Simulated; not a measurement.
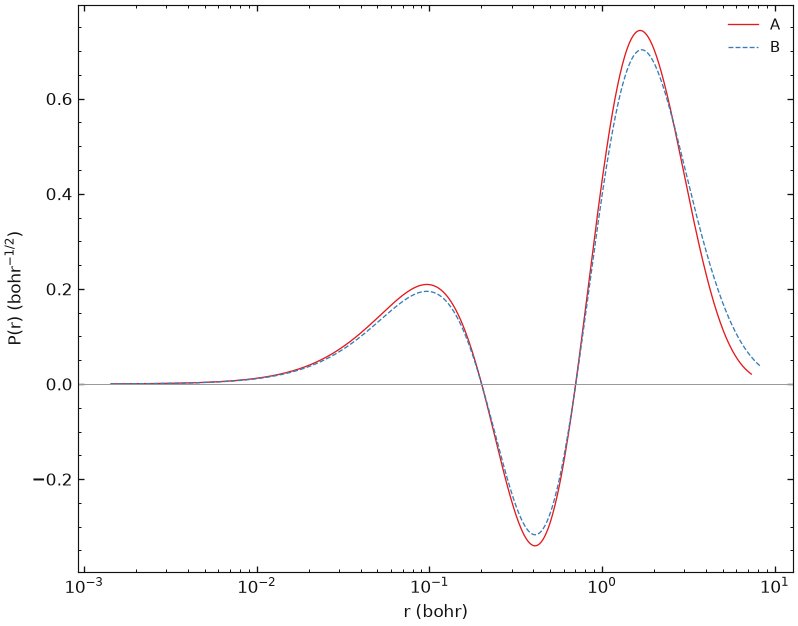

Two charge states of bromine were computed: Br in [Ar] 3d10 4s2 4p5 (high spin); Br⁻ in [Kr]. All numbers are computed, not measured: scalar-relativistic Kohn-Sham, LDA (Slater exchange, Perdew-Wang correlation), spin-polarised, spherical densities, point nucleus (the in-house radial solver).

The plot shows P(r) = r R(r) of the 4p down orbital in both runs (large components where relativistic).

Q: Assign A and B.

Answer: A is Br in [Ar] 3d10 4s2 4p5 (high spin) (⟨r⟩ = 2.12 bohr, eigenvalue −7.66 eV); B is Br⁻ in [Kr] (⟨r⟩ = 2.33 bohr, eigenvalue −0.0238 eV). Fewer electrons screen less, so the orbital shrinks.

Cost: of two timed runs behind this, the shorter took 0.23 s of wall time and the longer 0.7 s, on one thread (processor not recorded).
